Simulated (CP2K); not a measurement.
**C3H6O2 (SMILES CCC(=O)O), step by step**

Wanted: energy and forces (HF/TZVP-MOLOPT-PBE0-GTH), then energy and gradient (HF/TZVP-MOLOPT-PBE0-GTH), then energy and forces (HF/TZVP-MOLOPT-PBE0-GTH), then energy and gradient (HF/TZVP-MOLOPT-PBE0-GTH) of C3H6O2. The setting varied is the cutoff. 

The calculation is run with CP2K 2026.2.

4 further runs of the same task are left out: 4 set aside as unsound or not needed.

**1. The system as given**

C3H6O2 has 11 atoms, charge 0, and is taken as a singlet. As SMILES, `CCC(=O)O`. The coordinates come from a GFN2-xTB relaxation. This is one conformer, not always the lowest.

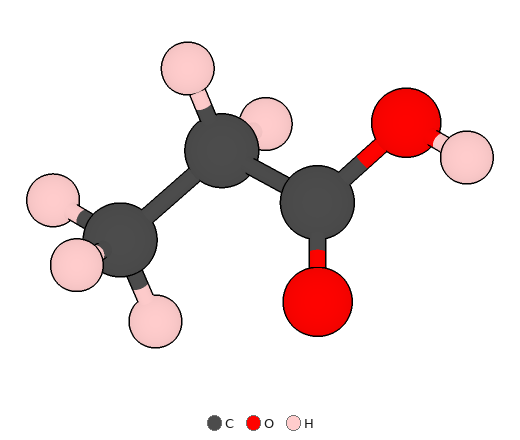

Viewed from a chosen angle; carbon dark grey, oxygen red, hydrogen pink.

**2. Energy and forces at HF/TZVP-MOLOPT-PBE0-GTH (core potential, admm exchange PBEX, admm type ADMM2) (run 5)**

File molecule.inp:

```
&GLOBAL
 PROJECT_NAME molecule
 RUN_TYPE ENERGY_FORCE
 PRINT_LEVEL MEDIUM
&END GLOBAL

&FORCE_EVAL
 METHOD QS
 &DFT
  BASIS_SET_FILE_NAME BASIS_MOLOPT_UZH
  BASIS_SET_FILE_NAME BASIS_ADMM_UZH
  POTENTIAL_FILE_NAME POTENTIAL_UZH
  &QS
   METHOD GPW
   EPS_DEFAULT 1.0E-10
  &END QS
  &MGRID
   CUTOFF 350
   REL_CUTOFF 50
   NGRIDS 4
  &END MGRID
  &POISSON
   PERIODIC NONE
   POISSON_SOLVER MULTIPOLE
  &END POISSON
  &SCF
   SCF_GUESS ATOMIC
   EPS_SCF 1.0E-06
   MAX_SCF 80
   ADDED_MOS 5
   &DIAGONALIZATION
    ALGORITHM STANDARD
   &END DIAGONALIZATION
   &MIXING
    METHOD DIRECT_P_MIXING
    ALPHA 0.4
   &END MIXING
  &END SCF
  &XC
   &XC_FUNCTIONAL NONE
   &END XC_FUNCTIONAL
   &HF
    FRACTION 1
    &SCREENING
     EPS_SCHWARZ 1.0E-09
    &END SCREENING
    &MEMORY
     MAX_MEMORY 1750
    &END MEMORY
   &END HF
  &END XC
  &AUXILIARY_DENSITY_MATRIX_METHOD
   ADMM_TYPE ADMM2
   EXCH_CORRECTION_FUNC PBEX
  &END AUXILIARY_DENSITY_MATRIX_METHOD
  &PRINT
   &MOMENTS
    PERIODIC F
    REFERENCE COM
    MAX_MOMENT 1
   &END MOMENTS
   &MO ON
    ENERGIES T
    OCCUPATION_NUMBERS T
    NDIGITS 6
    &EACH
     QS_SCF 0
    &END EACH
    ADD_LAST NUMERIC
   &END MO
   &HIRSHFELD OFF
   &END HIRSHFELD
  &END PRINT
 &END DFT
 &SUBSYS
  &CELL
   ABC 10.1 11 10
   PERIODIC NONE
  &END CELL
  &COORD
   SCALED T
   C    0.44328614   0.62480091   0.56126550
   C    0.55550396   0.53269909   0.55483850
   C    0.54332871   0.44997727   0.43529150
   O    0.45776535   0.45295000   0.35215450
   O    0.64266931   0.36890818   0.43115650
   H    0.34848218   0.57850455   0.56817150
   H    0.44234257   0.68044273   0.47144150
   H    0.45509109   0.68354000   0.64784550
   H    0.65151782   0.57804636   0.54862250
   H    0.55714158   0.47559000   0.64418350
   H    0.63338119   0.31646000   0.35375050
  &END COORD
  &KIND C
   BASIS_SET ORB TZVP-MOLOPT-PBE0-GTH-q4
   BASIS_SET AUX_FIT admm-dzp-q4
   POTENTIAL GTH-PBE0-q4
  &END KIND
  &KIND O
   BASIS_SET ORB TZVP-MOLOPT-PBE0-GTH-q6
   BASIS_SET AUX_FIT admm-dzp-q6
   POTENTIAL GTH-PBE0-q6
  &END KIND
  &KIND H
   BASIS_SET ORB TZVP-MOLOPT-PBE0-GTH-q1
   BASIS_SET AUX_FIT admm-dzp-q1
   POTENTIAL GTH-PBE0-q1
  &END KIND
 &END SUBSYS
 &PRINT
  &FORCES ON
  &END FORCES
 &END PRINT
&END FORCE_EVAL
```

Run with:

```sh
$ OMP_NUM_THREADS=2 cp2k.psmp molecule.inp > molecule.out
```

Standard output:

```text
CP2K| version string:                                       CP2K version 2026.2
[...]
 GLOBAL| Method name                                                        CP2K
[...]
 GLOBAL| Run type                                                   ENERGY_FORCE
[...]
 DFT| Spin restricted Kohn-Sham (RKS) calculation                            RKS
 DFT| Multiplicity                                                             1
[...]
 DFT| Charge                                                                   0
[...]
 QS| Method:                                                                 GPW
[...]
 QS| Density cutoff [a.u.]:                                                175.0
[...]
 QS| Relative density cutoff [a.u.]:                                        25.0
[...]
                             - Atoms:                                         11
[...]
                             - Spherical basis functions:                    121
[...]
 Number of electrons:                                                         30
[...]
     1 P_Mix/Diag. 0.40E+00    3.8     1.98037560       -47.0564251863 -4.71E+01
[...]
  *** SCF run converged in    20 steps ***
[...]
  Overlap energy of the core charge distribution:               0.00000261626488
  Self energy of the core charge distribution:               -130.57592811427486
  Core Hamiltonian energy:                                     38.50437533323431
  Hartree energy:                                              53.72523888403804
  Exchange-correlation energy:                                 -0.69262436094312
  Hartree-Fock Exchange energy:                               -12.32102332774147
  Total energy:                                               -51.35995896942222
[...]
 ENERGY| Total FORCE_EVAL ( QS ) energy [hartree]            -51.359958969422365
[...]
```

Wall time 64 s (2 threads of Intel Xeon Platinum 8259CL at 2.50GHz (Skylake/Cascade Lake), shared host); peak memory 1.1 GiB.

**3. Energy and gradient at HF/TZVP-MOLOPT-PBE0-GTH (core potential, admm exchange PBEX, admm type ADMM2) (run 6)**

File gas.inp:

```
&GLOBAL
  PROJECT_NAME gas
  RUN_TYPE ENERGY_FORCE
  PRINT_LEVEL MEDIUM
&END GLOBAL

&FORCE_EVAL
  METHOD Quickstep
  &DFT
    BASIS_SET_FILE_NAME BASIS_MOLOPT_UZH
    BASIS_SET_FILE_NAME BASIS_ADMM_UZH
    POTENTIAL_FILE_NAME POTENTIAL_UZH
    CHARGE 0
    MULTIPLICITY 1
    &QS
      METHOD GPW
      EPS_DEFAULT 1.0E-10
    &END QS
    &MGRID
      CUTOFF 450
      REL_CUTOFF 50
      NGRIDS 4
    &END MGRID
    &POISSON
      PERIODIC NONE
      POISSON_SOLVER MULTIPOLE
    &END POISSON
    &SCF
      SCF_GUESS ATOMIC
      EPS_SCF 1.0E-06
      MAX_SCF 80
      ADDED_MOS 5
      &DIAGONALIZATION
        ALGORITHM STANDARD
      &END DIAGONALIZATION
      &MIXING
        METHOD DIRECT_P_MIXING
        ALPHA 0.4
      &END MIXING
    &END SCF
    &XC
      &XC_FUNCTIONAL NONE
      &END XC_FUNCTIONAL
      &HF
        FRACTION 1
        &SCREENING
          EPS_SCHWARZ 1.0E-09
          SCREEN_ON_INITIAL_P F
        &END SCREENING
        &INTERACTION_POTENTIAL
          POTENTIAL_TYPE COULOMB
        &END INTERACTION_POTENTIAL
        &MEMORY
          MAX_MEMORY 1750
        &END MEMORY
      &END HF
    &END XC
    &AUXILIARY_DENSITY_MATRIX_METHOD
      ADMM_TYPE ADMM2
      EXCH_CORRECTION_FUNC PBEX
    &END AUXILIARY_DENSITY_MATRIX_METHOD
    &PRINT
      &MOMENTS
        PERIODIC F
        REFERENCE COM
        MAX_MOMENT 1
      &END MOMENTS
      &MO ON
        ENERGIES T
        OCCUPATION_NUMBERS T
        NDIGITS 6
        &EACH
          QS_SCF 0
        &END EACH
        ADD_LAST NUMERIC
      &END MO
      &HIRSHFELD OFF
      &END HIRSHFELD
    &END PRINT
  &END DFT
  &SUBSYS
    &CELL
      ABC [angstrom] 10.1 11 10
      PERIODIC NONE
    &END CELL
    &COORD
      SCALED T
      C    0.44328614   0.62480091   0.56126550
      C    0.55550396   0.53269909   0.55483850
      C    0.54332871   0.44997727   0.43529150
      O    0.45776535   0.45295000   0.35215450
      O    0.64266931   0.36890818   0.43115650
      H    0.34848218   0.57850455   0.56817150
      H    0.44234257   0.68044273   0.47144150
      H    0.45509109   0.68354000   0.64784550
      H    0.65151782   0.57804636   0.54862250
      H    0.55714158   0.47559000   0.64418350
      H    0.63338119   0.31646000   0.35375050
    &END COORD
    &KIND C
      BASIS_SET ORB TZVP-MOLOPT-PBE0-GTH-q4
      BASIS_SET AUX_FIT admm-dzp-q4
      POTENTIAL GTH-PBE0-q4
    &END KIND
    &KIND O
      BASIS_SET ORB TZVP-MOLOPT-PBE0-GTH-q6
      BASIS_SET AUX_FIT admm-dzp-q6
      POTENTIAL GTH-PBE0-q6
    &END KIND
    &KIND H
      BASIS_SET ORB TZVP-MOLOPT-PBE0-GTH-q1
      BASIS_SET AUX_FIT admm-dzp-q1
      POTENTIAL GTH-PBE0-q1
    &END KIND
  &END SUBSYS
  &PRINT
    &FORCES ON
    &END FORCES
  &END PRINT
&END FORCE_EVAL
```

Run with:

```sh
$ OMP_NUM_THREADS=2 cp2k.psmp gas.inp > gas.out
```

Standard output:

```text
CP2K| version string:                                       CP2K version 2026.2
[...]
 GLOBAL| Method name                                                        CP2K
[...]
 GLOBAL| Run type                                                   ENERGY_FORCE
[...]
 DFT| Spin restricted Kohn-Sham (RKS) calculation                            RKS
 DFT| Multiplicity                                                             1
[...]
 DFT| Charge                                                                   0
[...]
 QS| Method:                                                                 GPW
[...]
 QS| Density cutoff [a.u.]:                                                225.0
[...]
 QS| Relative density cutoff [a.u.]:                                        25.0
[...]
                             - Atoms:                                         11
[...]
                             - Spherical basis functions:                    121
[...]
 Number of electrons:                                                         30
[...]
     1 P_Mix/Diag. 0.40E+00    5.1     1.98040125       -47.0563472454 -4.71E+01
[...]
  *** SCF run converged in    20 steps ***
[...]
  Overlap energy of the core charge distribution:               0.00000261626488
  Self energy of the core charge distribution:               -130.57592811427486
  Core Hamiltonian energy:                                     38.50448659948611
  Hartree energy:                                              53.72517889534118
  Exchange-correlation energy:                                 -0.69260046072478
  Hartree-Fock Exchange energy:                               -12.32108607511344
  Total energy:                                               -51.35994653902091
[...]
 ENERGY| Total FORCE_EVAL ( QS ) energy [hartree]            -51.359946539020910
[...]
```

It took 89 s on 2 threads of Intel Xeon Platinum 8259CL at 2.50GHz (Skylake/Cascade Lake), shared host; peak memory 1.5 GiB.

**4. Energy and gradient at HF/TZVP-MOLOPT-PBE0-GTH (core potential, admm exchange PBEX, admm type ADMM2) (run 7)**

File run.inp:

```
&GLOBAL
  PROJECT run
  RUN_TYPE ENERGY_FORCE
  PRINT_LEVEL MEDIUM
&END GLOBAL

&FORCE_EVAL
  METHOD QS
  &DFT
    BASIS_SET_FILE_NAME BASIS_MOLOPT_UZH
    BASIS_SET_FILE_NAME BASIS_ADMM_UZH
    POTENTIAL_FILE_NAME POTENTIAL_UZH
    # Quickstep
    &QS
      METHOD GPW
      EPS_DEFAULT 1.0E-10
    &END QS
    # plane-wave cutoff in Ry
    &MGRID
      CUTOFF 600
      REL_CUTOFF 50
      NGRIDS 4
    &END MGRID
    # isolated system
    &POISSON
      PERIODIC NONE
      POISSON_SOLVER MULTIPOLE
    &END POISSON
    # SCF settings
    &SCF
      SCF_GUESS ATOMIC
      EPS_SCF 1.0E-06
      MAX_SCF 80
      ADDED_MOS 5
      &DIAGONALIZATION
        ALGORITHM STANDARD
      &END DIAGONALIZATION
      &MIXING
        METHOD DIRECT_P_MIXING
        ALPHA 0.4
      &END MIXING
    &END SCF
    # exchange and correlation
    &XC
      &XC_FUNCTIONAL NONE
      &END XC_FUNCTIONAL
      # exact exchange
      &HF
        FRACTION 1
        &SCREENING
          EPS_SCHWARZ 1.0E-09
        &END SCREENING
        &MEMORY
          MAX_MEMORY 1750
        &END MEMORY
      &END HF
    &END XC
    &AUXILIARY_DENSITY_MATRIX_METHOD
      ADMM_TYPE ADMM2
      EXCH_CORRECTION_FUNC PBEX
    &END AUXILIARY_DENSITY_MATRIX_METHOD
    &PRINT
      &MOMENTS
        PERIODIC F
        REFERENCE COM
        MAX_MOMENT 1
      &END MOMENTS
      &MO ON
        ENERGIES T
        OCCUPATION_NUMBERS T
        NDIGITS 6
        &EACH
          QS_SCF 0
        &END EACH
        ADD_LAST NUMERIC
      &END MO
      &HIRSHFELD OFF
      &END HIRSHFELD
    &END PRINT
  &END DFT
  &SUBSYS
    &CELL
      ABC 10.1 11 10
      PERIODIC NONE
    &END CELL
    &COORD
      SCALED T
      C    0.44328614   0.62480091   0.56126550
      C    0.55550396   0.53269909   0.55483850
      C    0.54332871   0.44997727   0.43529150
      O    0.45776535   0.45295000   0.35215450
      O    0.64266931   0.36890818   0.43115650
      H    0.34848218   0.57850455   0.56817150
      H    0.44234257   0.68044273   0.47144150
      H    0.45509109   0.68354000   0.64784550
      H    0.65151782   0.57804636   0.54862250
      H    0.55714158   0.47559000   0.64418350
      H    0.63338119   0.31646000   0.35375050
    &END COORD
    &KIND C
      BASIS_SET ORB TZVP-MOLOPT-PBE0-GTH-q4
      BASIS_SET AUX_FIT admm-dzp-q4
      POTENTIAL GTH-PBE0-q4
    &END KIND
    &KIND O
      BASIS_SET ORB TZVP-MOLOPT-PBE0-GTH-q6
      BASIS_SET AUX_FIT admm-dzp-q6
      POTENTIAL GTH-PBE0-q6
    &END KIND
    &KIND H
      BASIS_SET ORB TZVP-MOLOPT-PBE0-GTH-q1
      BASIS_SET AUX_FIT admm-dzp-q1
      POTENTIAL GTH-PBE0-q1
    &END KIND
  &END SUBSYS
  # extra output
  &PRINT
    &FORCES ON
    &END FORCES
  &END PRINT
&END FORCE_EVAL
```

Run with:

```sh
$ OMP_NUM_THREADS=2 cp2k.psmp -i run.inp > run.out 2>&1
```

Standard output:

```text
CP2K| version string:                                       CP2K version 2026.2
[...]
 GLOBAL| Method name                                                        CP2K
[...]
 GLOBAL| Run type                                                   ENERGY_FORCE
[...]
 DFT| Spin restricted Kohn-Sham (RKS) calculation                            RKS
 DFT| Multiplicity                                                             1
[...]
 DFT| Charge                                                                   0
[...]
 QS| Method:                                                                 GPW
[...]
 QS| Density cutoff [a.u.]:                                                300.0
[...]
 QS| Relative density cutoff [a.u.]:                                        25.0
[...]
                             - Atoms:                                         11
[...]
                             - Spherical basis functions:                    121
[...]
 Number of electrons:                                                         30
[...]
     1 P_Mix/Diag. 0.40E+00    7.2     1.98038919       -47.0561813161 -4.71E+01
[...]
  *** SCF run converged in    20 steps ***
[...]
  Overlap energy of the core charge distribution:               0.00000261626488
  Self energy of the core charge distribution:               -130.57592811427486
  Core Hamiltonian energy:                                     38.50407840860127
  Hartree energy:                                              53.72554588936408
  Exchange-correlation energy:                                 -0.69240534127658
  Hartree-Fock Exchange energy:                               -12.32107425915444
  Total energy:                                               -51.35978080047565
[...]
 ENERGY| Total FORCE_EVAL ( QS ) energy [hartree]            -51.359780800475512
[...]
```

Wall time 2.3 min (2 threads of Intel Xeon Platinum 8259CL at 2.50GHz (Skylake/Cascade Lake), shared host); peak memory 2.2 GiB.

**5. Energy and gradient at HF/TZVP-MOLOPT-PBE0-GTH (core potential, admm exchange PBEX, admm type ADMM2) (run 8)**

Changes to run.inp since step 4:

```diff
@@ -5,3 +5,2 @@
 &END GLOBAL
-
 &FORCE_EVAL
@@ -12,3 +11,2 @@
     POTENTIAL_FILE_NAME POTENTIAL_UZH
-    # Quickstep
     &QS
@@ -17,5 +15,4 @@
     &END QS
-    # plane-wave cutoff in Ry
     &MGRID
-      CUTOFF 600
+      CUTOFF 800
       REL_CUTOFF 50
@@ -23,3 +20,2 @@
     &END MGRID
-    # isolated system
     &POISSON
@@ -28,3 +24,2 @@
     &END POISSON
-    # SCF settings
     &SCF
@@ -42,3 +37,2 @@
     &END SCF
-    # exchange and correlation
     &XC
@@ -46,3 +40,2 @@
       &END XC_FUNCTIONAL
-      # exact exchange
       &HF
@@ -115,3 +108,2 @@
   &END SUBSYS
-  # extra output
   &PRINT
```

Run with:

```sh
$ OMP_NUM_THREADS=2 cp2k.psmp -i run.inp > run.out 2>&1
```

Standard output:

```text
CP2K| version string:                                       CP2K version 2026.2
[...]
 GLOBAL| Method name                                                        CP2K
[...]
 GLOBAL| Run type                                                   ENERGY_FORCE
[...]
 DFT| Spin restricted Kohn-Sham (RKS) calculation                            RKS
 DFT| Multiplicity                                                             1
[...]
 DFT| Charge                                                                   0
[...]
 QS| Method:                                                                 GPW
[...]
 QS| Density cutoff [a.u.]:                                                400.0
[...]
 QS| Relative density cutoff [a.u.]:                                        25.0
[...]
                             - Atoms:                                         11
[...]
                             - Spherical basis functions:                    121
[...]
 Number of electrons:                                                         30
[...]
     1 P_Mix/Diag. 0.40E+00   10.8     1.98038093       -47.0562242729 -4.71E+01
[...]
  *** SCF run converged in    20 steps ***
[...]
  Overlap energy of the core charge distribution:               0.00000261626488
  Self energy of the core charge distribution:               -130.57592811427486
  Core Hamiltonian energy:                                     38.50424644555041
  Hartree energy:                                              53.72539832570423
  Exchange-correlation energy:                                 -0.69246327830950
  Hartree-Fock Exchange energy:                               -12.32108368204706
  Total energy:                                               -51.35982768711189
[...]
 ENERGY| Total FORCE_EVAL ( QS ) energy [hartree]            -51.359827687112251
[...]
```

Run time: 3.7 min. Hardware: 2 threads of Intel Xeon Platinum 8259CL at 2.50GHz (Skylake/Cascade Lake), shared host; peak memory 3 GiB.

**6. Overview of the runs**

```csv
run,cutoff,energy (Eh),dipole moment (D),HOMO energy (eV),LUMO energy (eV),wall time
5,350,-51.359959,1.85,-11.42,4.08,64 s
6,450,-51.359947,1.85,-11.42,4.08,89 s
7,600,-51.359781,1.85,-11.42,4.08,2.3 min
8,800,-51.359828,1.85,-11.42,4.08,3.7 min
```

Convergence of the total energy of singlet C3H6O2 with the cutoff, against the last point:

```csv
cutoff,from the last (mEh),wall time
350 Ry,-0.131,64 s
450 Ry,-0.119,89 s
600 Ry,+0.047,2.3 min
800 Ry,+0.000,3.7 min
```

Convergence of the dipole moment of singlet C3H6O2 with the cutoff, against the last point:

| cutoff | from the last (D) | wall time |
| --- | --- | --- |
| 350 Ry | -0.0002 | 64 s |
| 450 Ry | +0.0000 | 89 s |
| 600 Ry | -0.0000 | 2.3 min |
| 800 Ry | +0.0000 | 3.7 min |

**7. Summary of results**

```
                                                quantity         value
            run 8, HF/TZVP-MOLOPT-PBE0-GTH: total energy  -51.35983 Eh
           run 8, HF/TZVP-MOLOPT-PBE0-GTH: dipole moment        1.85 D
             run 8, HF/TZVP-MOLOPT-PBE0-GTH: HOMO energy     -11.42 eV
             run 8, HF/TZVP-MOLOPT-PBE0-GTH: LUMO energy       4.08 eV
           run 8, HF/TZVP-MOLOPT-PBE0-GTH: HOMO–LUMO gap      15.50 eV
run 8, HF/TZVP-MOLOPT-PBE0-GTH: largest force on an atom    1.645 eV/Å
```

For the total energy of singlet C3H6O2 to stay within 0.1 mEh of the last point, 600 Ry is the first point of the series from which all later ones do (2.3 min against 3.7 min). Over the runs the total energy spans 0.005 eV. All runs together took 8.5 min, the longest 3.7 min.
